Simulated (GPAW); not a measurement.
# Fe2 Cr6 Fe2 110: which magnetic order is lowest, part 2 of 2

Does Fe2 Cr6 Fe2 110 prefer parallel or opposed moments, or none?

GPAW 26.7.0; PBE; plane waves with GPAW's PAW setups, scalar-relativistic.

So far. Step 2 (Start 1: ferro ++++): After 77 cycles the largest moment stands at 2.62 μB.

## 3. Run 2 (antiferro ++--)

An opposed order shows whether the pairs that it reverses prefer unlike signs.

Contents of order2.py:

```python
import json
import numpy as np
from ase import Atoms
from ase.parallel import paropen, parprint
from gpaw import GPAW

atoms = Atoms(['Fe', 'Fe', 'Cr', 'Cr', 'Cr', 'Cr', 'Cr', 'Cr', 'Fe', 'Fe'],
    cell=[[1.442, -2.039296, 0.0],
         [1.442, 2.039296, 0.0],
         [0.0, 0.0, 30.261177]],
    scaled_positions=[[0.0, 0.0, 0.198274],
         [0.5, 0.5, 0.264575],
         [0.0, 0.0, 0.331438],
         [0.5, 0.5, 0.398863],
         [0.0, 0.0, 0.466288],
         [0.5, 0.5, 0.533712],
         [0.0, 0.0, 0.601137],
         [0.5, 0.5, 0.668562],
         [0.0, 0.0, 0.735425],
         [0.5, 0.5, 0.801726]],
    pbc=True,
    magmoms=[2.6, 2.6, 0.0, 0.0, 0.0, 0.0, 0.0, 0.0, -2.6, -2.6])
atoms.calc = GPAW(mode={'name': 'pw', 'ecut': 450},
    xc='PBE',
    kpts={'size': (20, 20, 1), 'gamma': True},
    occupations={'name': 'fermi-dirac', 'width': 0.05},
    convergence={'density': 1e-05, 'energy': 1e-05},
    maxiter=200,
    mixer={'name': 'pulay', 'beta': 0.03, 'nmaxold': 8, 'weight': 100},
    symmetry={'tolerance': 1e-4},
    txt='order2.txt')
e = atoms.get_potential_energy(force_consistent=True)
res = {'free_energy': e, 'energy_sigma0': atoms.get_potential_energy(), 'fermi_energy': atoms.calc.get_fermi_level()}
res['moments'] = atoms.get_magnetic_moments().tolist()
res['total'] = atoms.get_magnetic_moment()
parprint('site moments (muB):', np.round(res['moments'], 3))
parprint(f"total moment: {res['total']:.3f} muB")
parprint(f'free energy: {e:.6f} eV')
atoms.calc.write('order2.gpw')
with paropen('results.json', 'w') as f:
    json.dump(res, f)
```

Command:

```console
$ OMP_NUM_THREADS=1 mpirun -n 4 gpaw python order2.py > order2.log
```

Numbers of over 12 decimals in the logs are rounded to 6 here.

What it wrote:

```text
site moments (muB): [ 2.621  2.204 -0.222  0.053 -0.008  0.008 -0.053  0.222 -2.204 -2.621]
total moment: -0.000 muB
free energy: -90.262876 eV

--- order2.txt ---
Input parameters:
  mode=PW(ecut=450),
  convergence={'density': 1e-05, 'energy': 1e-05},
  kpts=MonkhorstPack(size=(20, 20, 1), gamma=True),
  maxiter=200,
  mixer=Pulay(name='pulay', nmaxold=8, beta=0.03, weight=100, sigma=0.015, g_ss=None),
  occupations=Occupations(name='fermi-dirac', width=0.05),
  symmetry=Symmetry(tolerance=0.0001),
  xc=XC(name='PBE')

Diagonalizing LCAO Hamiltonian
Converting LCAO to pw mode

          Fe

       Fe

          Cr

       Cr

          Cr

       Cr

          Cr

       Cr

          Fe

       Fe

Atoms  # Å, Bohr magnetons
|   | symbol |        x |        y |         z |    initial magnetic moments |
|---|--------|----------|----------|-----------|-----------------------------|
| 0 |     Fe | 0.000000 | 0.000000 |  6.000005 | ( 0.0000,  0.0000,  2.6000) |
| 1 |     Fe | 1.442000 | 0.000000 |  8.006351 | ( 0.0000,  0.0000,  2.6000) |
| 2 |     Cr | 0.000000 | 0.000000 | 10.029704 | ( 0.0000,  0.0000,  0.0000) |
| 3 |     Cr | 1.442000 | 0.000000 | 12.070064 | ( 0.0000,  0.0000,  0.0000) |
| 4 |     Cr | 0.000000 | 0.000000 | 14.110424 | ( 0.0000,  0.0000,  0.0000) |
| 5 |     Cr | 1.442000 | 0.000000 | 16.150753 | ( 0.0000,  0.0000,  0.0000) |
| 6 |     Cr | 0.000000 | 0.000000 | 18.191113 | ( 0.0000,  0.0000,  0.0000) |
| 7 |     Cr | 1.442000 | 0.000000 | 20.231473 | ( 0.0000,  0.0000,  0.0000) |
| 8 |     Fe | 0.000000 | 0.000000 | 22.254826 | ( 0.0000,  0.0000, -2.6000) |
| 9 |     Fe | 1.442000 | 0.000000 | 24.261172 | ( 0.0000,  0.0000, -2.6000) |

Unit cell  # Å
| periodic |        x |         y |         z |   lengths |     angles |
|----------|----------|-----------|-----------|-----------|------------|
|      yes | 1.442000 | -2.039296 |  0.000000 |  2.497617 |  90.000000 |
|      yes | 1.442000 |  2.039296 |  0.000000 |  2.497617 |  90.000000 |
|      yes | 0.000000 |  0.000000 | 30.261177 | 30.261177 | 109.471222 |

Number of symmetries: 4

BZ-sampling:
  Number of BZ points: 400
  Number of IBZ points: 111

  Monkhorst-Pack size: [20, 20, 1]
  Monkhorst-Pack shift: [0.025, 0.025, 0.0]

Plane wave coefficients: 3902
Cutoff: 450.000000 eV

Spin-components: 2 (collinear spins)
Bands:           45
Projectors:      60
Spin-degeneracy: 1
Datatype:        complex128

Parallelization:
  kpt:    4
  domain: 1
  band:   1

Density:
  Valence electrons: 68.0
  Components: 2
  Grid points: [ 14  14 150]
  Charge: 0.0  # |e|

Potential:
  Grid points: [ 14  14 150]

[... setups left out ...]
Reference energy: -309972.083098  # eV

eigensolver:
  PPCG
  Converge bands: occupied
  niter=2

density mixing:
  Pulay-Mixer
  Linear mixing parameters: 0.03
  Old densities: 8
  Fourier metric: weight=100, sigma=0.015

occupation numbers:
  Fermi-Dirac:
    width: 0.0500  # eV

poisson solver:
  ecut: 3600.000000  # eV

xc functional:
  name: PBE with 2 nearest neighbor stencil

convergence criteria:
- Maximum integral of absolute [dens]ity change: 1e-05 electrons / valence electron
- Maximum [total energy] change in last 3 cyles: 1e-05 eV / valence electron
- Maximum integral of absolute [eigenst]ate change: 4e-08 eV^2 / valence electron
maximum number of iterations: 200

SCF iterations
|iter     |      energy | eigst |  dens |  magmom |
|---------|-------------|-------|-------|---------|
|iter:   1|       0s | -105.763365 | +0.69 |       |  +0.0000|
|iter:   2|      11s | -102.259046 | -0.46 | -0.55 |  +0.0000|
|iter:   3|      22s | -100.722411 | -0.86 | -0.61 |  +0.0000|
|iter:   4|      32s |  -97.888059 | -0.86 | -0.66 |  +0.0000|
|iter:   5|      43s |  -92.532221 | -0.64 | -0.71 |  +0.0000|
|iter:   6|      54s |  -90.315935 | -0.67 | -0.92 |  -0.0000|
|iter:   7|      65s |  -90.084415 | -1.28 | -1.20 |  +0.0000|
|iter:   8|      76s |  -90.109174 | -1.84 | -1.35 |  -0.0000|
|iter:   9|      87s |  -90.228462 | -1.55 | -1.34 |  -0.0000|
|iter:  10|      98s |  -90.102523 | -1.80 | -1.36 |  -0.0000|
[... 59 iterations left out ...]
|iter:  70|     729s |  -90.227458c| -7.30 | -4.30 |  +0.0000|
|iter:  71|     739s |  -90.227458c| -7.69c| -4.36 |  +0.0000|
|iter:  72|     744s |  -90.227458c| -7.72c| -4.38 |  +0.0000|
|iter:  73|     749s |  -90.227457c| -7.76c| -4.43 |  +0.0000|
|iter:  74|     754s |  -90.227457c| -7.70c| -4.48 |  +0.0000|
|iter:  75|     759s |  -90.227457c| -7.71c| -4.59 |  +0.0000|
|iter:  76|     765s |  -90.227457c| -7.55c| -4.79 |  -0.0000|
|iter:  77|     771s |  -90.227457c| -7.85c| -4.87 |  -0.0000|
|iter:  78|     776s |  -90.227457c| -7.75c| -4.95 |  -0.0000|
|iter:  79|     781s |  -90.227457c| -8.06c| -5.02c|  -0.0000|

Converged in 79 steps
Energy contributions relative to reference atoms: (reference = -309972.083098)

Energy contributions:
  Kinetic:         -89.321404
  Coulomb:          53.389618
  Zero:              1.875182
  External:          0.000000
  Xc:              -56.135434
  Entropy:          -0.070838
  Spinorbit:         0.000000
  ----------------------------
  Free energy:     -90.262876
  Extrapolated:    -90.227457

dipole moment: (-35.505843, -0.000000, 0.000391)  # |e|*Ang

Total magnetic moment: (0.000000, 0.000000, -0.000000)

Local magnetic moments
|        x |        y |         z |
|----------|----------|-----------|
| 0.000000 | 0.000000 |  2.621246 |  # Fe   0
| 0.000000 | 0.000000 |  2.203864 |  # Fe   1
| 0.000000 | 0.000000 | -0.221901 |  # Cr   2
| 0.000000 | 0.000000 |  0.052563 |  # Cr   3
| 0.000000 | 0.000000 | -0.008051 |  # Cr   4
| 0.000000 | 0.000000 |  0.008050 |  # Cr   5
| 0.000000 | 0.000000 | -0.052563 |  # Cr   6
| 0.000000 | 0.000000 |  0.221901 |  # Cr   7
| 0.000000 | 0.000000 | -2.203863 |  # Fe   8
| 0.000000 | 0.000000 | -2.621246 |  # Fe   9

Fermi level: 5.478
Eigenvalues  # (at kpt = [-0.000, -0.000, 0.000])
| band index |      eig [eV] | occ [0-1] |      eig [eV] | occ [0-1] |
|------------|---------------|-----------|---------------|-----------|
|          0 |        -2.334 |     1.000 |        -2.334 |     1.000 |
|        ... |               |           |               |           |
|         29 |         4.628 |     1.000 |         4.628 |     1.000 |
|         30 |         4.648 |     1.000 |         4.648 |     1.000 |
|         31 |         4.749 |     1.000 |         4.749 |     1.000 |
|         32 |         4.918 |     1.000 |         4.918 |     1.000 |
|         33 |         4.942 |     1.000 |         4.942 |     1.000 |
|         34 |         5.052 |     1.000 |         5.052 |     1.000 |
|         35 |         5.147 |     0.999 |         5.147 |     0.999 |
|         36 |         5.430 |     0.724 |         5.430 |     0.724 |
|         37 |         5.545 |     0.210 |         5.545 |     0.210 |
|         38 |         5.828 |     0.001 |         5.828 |     0.001 |
|         39 |         6.081 |     0.000 |         6.081 |     0.000 |
|         40 |         6.210 |     0.000 |         6.210 |     0.000 |
|         41 |         6.253 |     0.000 |         6.253 |     0.000 |
|         42 |         6.275 |     0.000 |         6.275 |     0.000 |
|         43 |         6.343 |     0.000 |         6.408 |     0.000 |
|         44 |         6.416 |     0.000 |         6.470 |     0.000 |

No gap
No difference between direct/indirect transitions
```

Wall time 13 min (4 MPI ranks of Intel Xeon Platinum 8488C (Sapphire Rapids), shared host); peak memory 1.7 GiB.

Spin moment in the augmentation sphere by atom:

| atom | spin moment in the augmentation sphere (μB) |
| --- | --- |
| Fe1 | 2.62 |
| Fe2 | 2.20 |
| Cr3 | -0.22 |
| Cr4 | 0.05 |
| Cr5 | -0.01 |
| Cr6 | 0.01 |
| Cr7 | -0.05 |
| Cr8 | 0.22 |
| Fe9 | -2.20 |
| Fe10 | -2.62 |

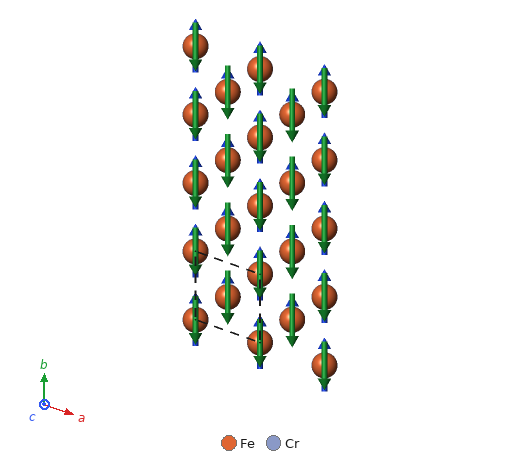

Spin moment in the augmentation sphere as arrows, the longest 2.62 μB. Up and down stand for the sign. Arrows give size and sign along the axis of quantisation, drawn up and down the page. Each arrow also spans its atom, so small moments look longer than they are. The two directions have two colours. 2×4×1 cells are drawn. Some periodic images of atoms are drawn too.

Read from the output:

```yaml
magnetization: 0 μB
final_state: antiferromagnetic
```

It lies 1.18 meV a seeded atom over the first start, and its largest moment is 2.62 μB against 2.62 μB.

## 4. The states side by side

These are free energies at a smearing of 0.05 eV, so its entropy term is in the differences. They are divided by the number of seeded atoms, so that cells of unlike size compare.

Orders:

| start | final state | typed order kept | energy over the lowest (meV a seeded atom) | largest site moment (μB) | net moment (μB a primitive cell) | mesh matched | CPU time (s) |
| --- | --- | --- | --- | --- | --- | --- | --- |
| ferro ++++ | ferromagnetic | yes | 0 | 2.62 | 9.269 | yes | 3538 |
| antiferro ++-- | antiferromagnetic | yes | 1.185 | 2.621 | 0 | yes | 3216 |

## 5. What came out

```
lowest state found  : ferromagnetic (typed ferro ++++)
largest site moment : 2.62 μB
next state          : antiferromagnetic, 1.18 meV a seeded atom higher
```

In words: The lowest state found is ferromagnetic, reached from the start ferro ++++, with moments up to 2.62 μB. The two lowest states lie so close that the mesh, the functional or spin–orbit coupling could swap them. This is the lowest of 2 finished starts, no proof of the ground state.

[Logs and program files are shortened in this print: banners, set-up blocks, solver, clock and traceback lines can be left out without a mark of their own.]

[Logs are printed without paths, hosts, clocks, repeated set-up lines and the standing remarks that a program may print on its own settings, such as how far it seeks lower states.]

[Hosts, paths, dates, database ids (printed as entryN), source tags and the programs' standing remarks are cut or masked in the printed files.]

[Where a cell is said to come from a database of computed structures, the database is the Materials Project.]
